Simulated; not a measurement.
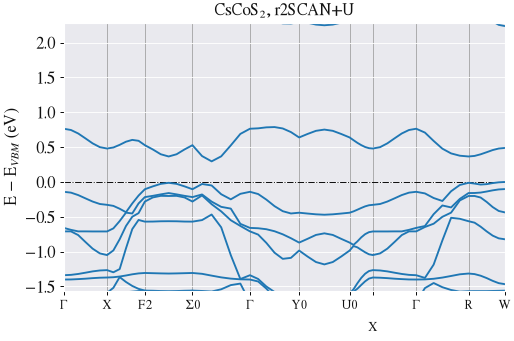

Band structure. Energies are counted from the top of the valence band. The path runs straight from each named point to the next. The path has few k points, so lines between them are rough.

System: CsCoS2, space group Immm (No. 71), 8 atoms in the cell, a structure borrowed from another compound.

Space group Immm (No. 71). a = 5.485 Å, b = 7.215 Å, c = 12.063 Å, α = 90.00°, β = 90.00°, γ = 90.00°
```csv
atom,site,symmetry,x,y,z
S,4g,m2m,0.0000,0.7560,0.0000
Cs,4i,mm2,0.0000,0.0000,0.3290
Co,4e,2mm,0.7580,0.0000,0.0000
S,4j,mm2,0.5000,0.0000,0.1510
```

Level of theory: DFT with r2SCAN, PAW plane waves, Ueff = 3.93 eV on Co d, spin-polarised, 4×4×4 k mesh, 500 eV cutoff, Fermi-Dirac smearing of 0.1 eV.

What does the band structure say about the gap?

Answer. The material is gapped. The gap along this path is 0.30 eV, from the valence-band top at W to the conduction-band bottom between Σ0 and Γ; the smallest direct gap, between Σ0 and Γ, is only slightly larger at 0.35 eV.

The run is spin-polarised and the atoms carry moments, yet one set of bands shows. Why?

Answer. The order is antiferromagnetic: the moments cancel, and along this path the two spins have the same bands.

What are the direct gaps at Γ, Σ0 and Y0?

Answer. The direct gaps are 0.91 eV at Γ, 0.63 eV at Σ0 and 1.08 eV at Y0.

How much do the top valence band and the lowest conduction band disperse along the path?

Answer. The top valence band spans 0.5 eV and the lowest conduction band 0.5 eV.

How many bands meet at the valence-band top?

Answer. The top valence level at W is a single band, not degenerate (spin aside). The next level lies only 0.10 eV lower.

Gaps of Fe, Co and Ni magnets come out somewhat low on these PAW datasets. The structure was built from a prototype or by substitution, so it need not be a known phase.

The run behind this (8 atoms in its input) needed 9.3 min (wall time) on one thread (processor not recorded). The program was a development build.
